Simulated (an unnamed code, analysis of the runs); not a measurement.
# Scatterers in a linear W chain, part 4 of 4

Wanted: T(E), conductance and thermopower of the chain with each of a few defects.

unnamed code; DFT PBE, plane waves, PAW; relaxation of a chain's period (the session's first sound run).

So far, conductance of the junction (G₀): step 5 (the open system, defect two W replaced by Ag, 3 periods apart) 0.957; step 7 (transmission, defect one atom moved sideways, not relaxed) 4.33.

**8. Conductance and thermopower from T(E)**

This step: Landauer integrals over the computed T(E), interpolated linearly between its energies (analysis of the runs above).

Numbers from this step:

```yaml
conductance_at_300_k_interpolated_from_t_e: 4.329 G₀
thermopower_at_300_k: 0.8269 μV/K
lorenz_number_over_l0: 0.9894
```

T(E) held rigid; rough near sharp steps of T(E). Conductance at 300 K against shift of the leads' level:

```csv
shift of the leads' level (eV),conductance at 300 K (G₀)
-1.6,1.57
-1.4,1.86
-1.2,2.30
-1.0,2.89
-0.8,3.10
-0.6,3.48
-0.4,3.79
-0.2,4.16
0.0,4.33
0.2,4.21
0.4,3.87
0.6,3.53
0.8,3.22
1.0,2.98
1.2,2.84
1.4,2.71
1.6,2.49
```

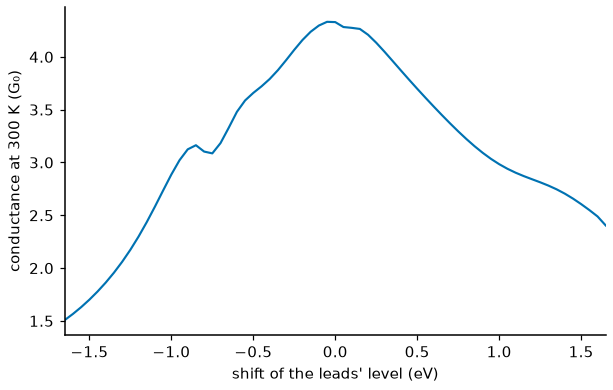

Conductance at 300 K against shift of the leads' level.

T(E) held rigid; rough near sharp steps of T(E). The thermopower at 300 K by shift of the leads' level:

```csv
shift of the leads' level (eV),thermopower at 300 K (μV/K)
-1.50,-6.37
-1.25,-8.04
-1.00,-7.26
-0.75,-2.41
-0.50,-2.66
-0.25,-3.44
0.00,0.827
0.25,2.83
0.50,3.38
0.75,3.31
1.00,2.29
1.25,1.57
1.50,3.07
```

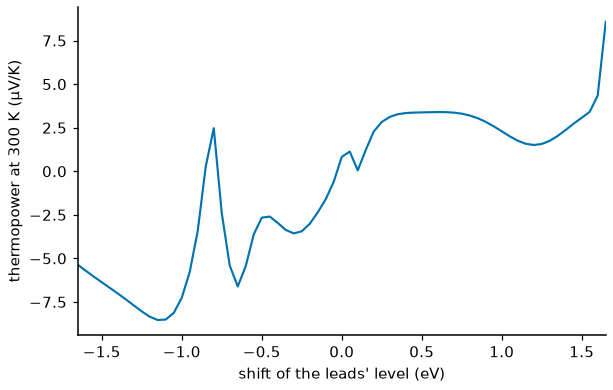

Thermopower at 300 K, plotted against shift of the leads' level.

The two levels move by half the bias each and T(E) is held rigid. The current from the zero-bias T(E) by bias:

```csv
bias (V),current from the zero-bias T(E) (μA)
0.000,0
0.100,33.5
0.200,66.8
0.300,99.9
0.400,133
0.500,165
0.600,196
0.700,227
0.800,257
0.900,286
1.000,315
1.100,343
1.200,371
1.300,397
1.400,423
1.500,448
1.600,473
1.700,497
1.800,522
1.900,545
2.000,569
```

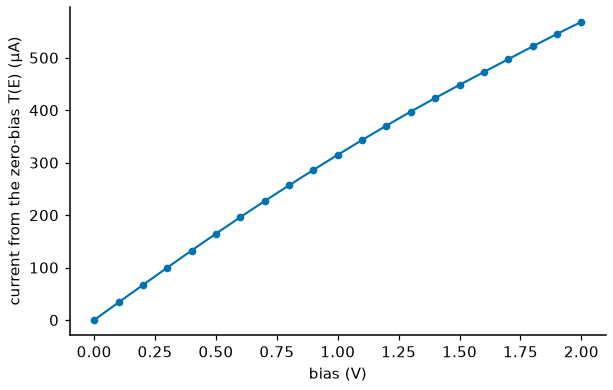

Current from the zero-bias T(E), plotted against bias.

The thermopower is 0.827 μV/K. The Lorenz ratio is 0.99, where the Wiedemann-Franz law gives 1. Moving the level by up to 0.1 eV either way gives -1.6 to 1.1 μV/K.

**9. A repeat with changed settings**

This step: DFT PBE, plane waves, PAW; transmission of a junction in a chain; changed: scf.occupations.width = null, scf.occupations.method = "tetrahedron_uncorrected", total_charge = -1 (unnamed code).

System of this step: linear W chain, two W replaced by Ag, 3 periods apart. The cell holds 12 atoms: 10 W and 2 Ag. Cell: a = 7.500 Å, b = 7.500 Å, c = 26.905 Å, α = 90.0°, β = 90.0°, γ = 90.0°. Regions: held atoms, 8 atoms (7 W and 1 Ag); free atoms, 4 atoms (3 W and 1 Ag). Vacuum lies along a and b. The structure's axis is c. The cell carries charge −1.

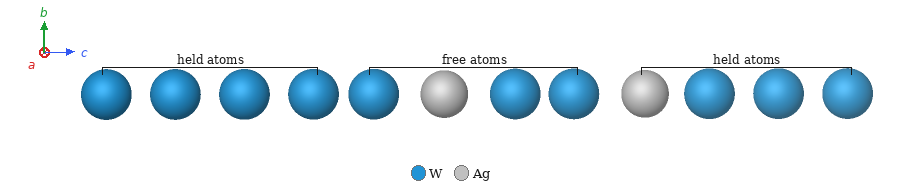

The cell of this step (tungsten blue, silver light grey).

The atoms of the transmission run (two W replaced by Ag, 3 periods apart) are kept and the input is varied, to see whether the result depends on it. The ELF is not written this time.

input.yaml

```yaml
crystal:
  lattice:
    - [7.5, 0.0, 0.0]
    - [0.0, 7.5, 0.0]
    - [0.0, 0.0, 26.9045638429]
  atoms:
    - { symbol: W, position: [0.5, 0.5, -2.0e-10] }
    - { symbol: W, position: [0.5, 0.5, 0.0852289228] }
    - { symbol: W, position: [0.5, 0.5, 0.1704578453] }
    - { symbol: W, position: [0.5, 0.5, 0.2556867678] }
    - { symbol: W, position: [0.5, 0.5, 0.3299487579] }
    - { symbol: Ag, position: [0.5, 0.5, 0.4170701207] }
    - { symbol: W, position: [0.5, 0.5, 0.5045787001] }
    - { symbol: W, position: [0.5, 0.5, 0.5769728305] }
    - { symbol: Ag, position: [0.5, 0.5, 0.6647710773] }
    - { symbol: W, position: [0.5, 0.5, 0.7443132323] }
    - { symbol: W, position: [0.5, 0.5, 0.8295421547] }
    - { symbol: W, position: [0.5, 0.5, 0.9147710772] }
kpoints:
  mp_grid: { grid: [1, 1, 5] }
scf:
  occupations: { method: tetrahedron_uncorrected }
hamiltonian:
  xc: pbe
output:
  transmission:
    e_range: [-2, 2]
    de: 0.035
    kmesh: [1, 1]
    reduced_basis: true
    leads: [[11, 0]]
  dos: { projected: true, e_range: [-4, 3] }
  write_potential: true
  write_density: true
  volumetric_format: npy
total_charge: -1
```

Run with:

```sh
dft run input.yaml --threads 4 --pin off --max-ram 8192MiB --backend cpu --events-out ev --progress --plain --runs-dir out
```

Numbers of over 12 decimals in the logs are rounded to 6 here.

The log of the run:

```text
[...]
Crystal: 12 atoms, lattice volume = 1513.382 Å³
Basis set: ecut = 420 eV, 29593 PW (Γ)
Bands: 108, of which v1, the nominal top of the filled ones, is band 90 counted from 1 (89 counted from 0)
Symmetry: 8 space group operations
[...]
k-points: 3 of 5 (time reversal used)
[...]
SCF iter   1: F=—  HF=-118970.137725 eV  |F-HF|=—  |Δ(HF+E_count)|=         —  Δρ=3.05e-2  dr2=2.17e2  ethr=1.77e-3  ⟨swp⟩=7.3  Hψ=1249  notcnv=0
[...]
SCF iter  49: F=-118966.711663 eV  HF=-118966.711663 eV  |F-HF|=1.41e-9  |Δ(HF+E_count)|=  1.16e-10  Δρ=2.27e-7  dr2=1.76e-9  ethr=5.59e-11  ⟨swp⟩=7.7  Hψ=959  notcnv=0
SCF 1 converged in 49 iterations: F = -118966.711663 eV  dr2 = 1.76e-9
[...]
transmission: 34 of 204 steps passed
transmission: 68 of 204 steps passed
[...]
transmission: 204 of 204 steps passed
[...]
Second SCF, for the conductance: iteration 1, dr2 5.051e-2 eV
Second SCF, for the conductance: iteration 2, dr2 2.420e-2 eV
Second SCF, for the conductance: iteration 3, dr2 1.266e-2 eV
Second SCF, for the conductance: iteration 4, dr2 5.612e-3 eV
Second SCF, for the conductance: iteration 5, dr2 1.781e-3 eV
Second SCF, for the conductance: iteration 6, dr2 3.827e-4 eV
Second SCF, for the conductance: iteration 7, dr2 1.593e-4 eV
Second SCF, for the conductance: iteration 8, dr2 3.988e-5 eV
Second SCF, for the conductance: iteration 9, dr2 1.062e-5 eV
Second SCF, for the conductance: iteration 10, dr2 2.620e-6 eV
Second SCF, for the conductance: iteration 11, dr2 1.795e-6 eV
Second SCF, for the conductance: iteration 12, dr2 6.700e-7 eV
Second SCF, for the conductance: iteration 13, dr2 3.409e-7 eV
Second SCF, for the conductance: iteration 14, dr2 1.759e-7 eV
Second SCF, for the conductance: iteration 15, dr2 6.202e-8 eV
transmission: 34 of 204 steps passed
transmission: 68 of 204 steps passed
[...]
transmission: 204 of 204 steps passed
SCF converged after 49 iterations
Free energy (F): -118966.711663 eV
[...]
Internal energy: -118966.711489 eV  (E = F + TS)
E sigma→0 (E₀):  -118966.711663 eV
Entropy (-TS):   -0.000173 eV (-0.014 meV/atom)
Fermi energy:    -0.857848 eV
[...]
--- Band table (eV) ---
  k-point 0: bands = [... 86 lower, -0.9836, -0.8588, -0.8270, -0.8270, -0.8232, -0.7208, -0.4547, -0.3712, ... 14 higher]
  k-point 1: bands = [... 86 lower, -0.9842, -0.9026, -0.8584, -0.8581, -0.8581, -0.8228, -0.4788, -0.3713, ... 14 higher]
  k-point 2: bands = [... 86 lower, -1.0140, -0.9851, -0.9069, -0.9069, -0.8579, -0.8221, -0.4738, -0.3714, ... 14 higher]
--- Transmission ---
  basis      : 497 plane waves across, 34 finite elements along
  points     : 1, standing for a mesh of 1 x 1
  filling    : by a second SCF (15 iterations) under fermi_dirac of width 0.025852 eV on a mesh of 1 x 1 x 10, whose Fermi level is -0.846953 eV
[...]
filled         : 44.5 meV over the level at which it is neutral
    channels       : 6.000000e0 a spin
[...]
junction   : crystal 0 to crystal 0, 0.45 to 25.06 Å
    transmission   : 9.198633e-1 a spin
[...]
conductance    : 1.2645e14 S/m² at 300 K (1.2642e14 on every other energy)
[...]
resistance     : 6.6986e-3 Ω µm² beyond half of each lead's own
```

Wall time 2.4 min (4 threads of Arm Neoverse V1, shared host); peak memory 3.4 GiB; 8.8 min of CPU time.

This step gave:

```yaml
transmission_at_the_energy_nearest_the_fermi_level_one_spin: 0.9199
step_of_the_lead_s_hamiltonian: 42.5 meV
conductance_of_the_junction: 0.9180 G₀
```

Transmission, one spin against energy, zero at the Fermi level:

```csv
energy (eV),"transmission, one spin"
-2.0000,1.15
-1.7550,1.78
-1.5100,1.06
-1.2650,1.03
-0.9850,1.03
-0.7400,1.02
-0.4950,1.01
-0.2500,0.980
-0.0050,0.920
0.2400,0.837
0.4850,0.744
0.7650,0.657
1.0100,0.664
1.2550,0.942
1.5000,1.75
1.7100,2.16
1.7450,1.94
```

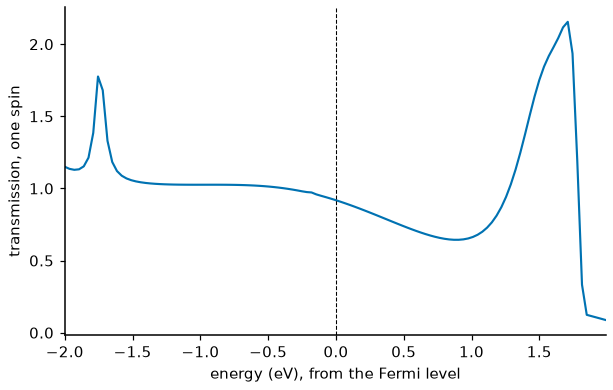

Transmission, one spin, plotted against energy.

Open channels of the lead, one spin against energy, zero at the Fermi level:

```csv
energy (eV),"open channels of the lead, one spin"
-2.000,4
-1.790,4
-1.615,4
-1.405,4
-1.195,4
-0.985,4
-0.810,4
-0.600,6
-0.390,6
-0.215,6
-0.005,6
0.205,6
0.415,6
0.590,6
0.800,6
1.010,6
1.185,6
1.395,6
1.605,6
1.815,4
```

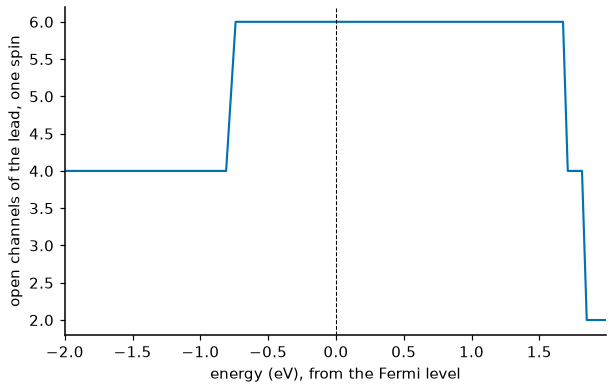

Open channels of the lead, one spin, plotted against energy.

It took 2.4 min against 61 s for the run it varies, and the conductance is 0.918 G₀ against 0.957 G₀.

The two runs compared:

```csv
quantity,this run,the run it varies,difference
"transmission at the energy nearest the Fermi level, one spin",0.91986,0.95867,-0.0388
conductance of the junction (G₀),0.91801,0.95721,-0.0392
```

**10. Outcome**

| Property | Result |
| --- | --- |
| conductance of the perfect wire | 6.00 G₀ |
| conductance, two W replaced by Ag, 3 periods apart | 0.957 G₀ |
| thermopower, two W replaced by Ag, 3 periods apart | 1.96 μV/K |
| conductance, one atom moved sideways, not relaxed | 4.33 G₀ |
| thermopower, one atom moved sideways, not relaxed | 0.827 μV/K |

**Reading.** The lowest conductance comes with two W replaced by Ag, 3 periods apart (0.957 G₀) and the highest with one atom moved sideways, not relaxed (4.33 G₀). With two W replaced by Ag, 3 periods apart, 16 % of the conductance of that run's own lead (6.00 G₀) is left, so it blocks most of the current. With one atom moved sideways, not relaxed, 72 % of the conductance of that run's own lead (5.98 G₀) is left. Transport is coherent and elastic here: the atoms are frozen, so scattering by vibrations plays no part. The free region is short: held atoms still bear up to 11.9 eV/Å after a relaxation, and in that cell it isn't centred on the defect. Spin-orbit coupling is left out, which matters for the bands of heavy atoms. In 3 runs the program finds the step of the lead's Hamiltonian too large, so longer leads may change the transmission. A junction with open d shells ran without spin, and none was tried there; atoms at the junction may want a moment. The lead's cell of one atom keeps the chain straight and evenly spaced; a zigzag or dimerised form may lie lower.

[Logs are printed without paths, hosts, clocks, repeated set-up lines and the standing remarks that a program may print on its own settings, such as how far it seeks lower states.]

[Hosts, paths, dates, database ids (printed as entryN), source tags and the programs' standing remarks are cut or masked in the printed files.]
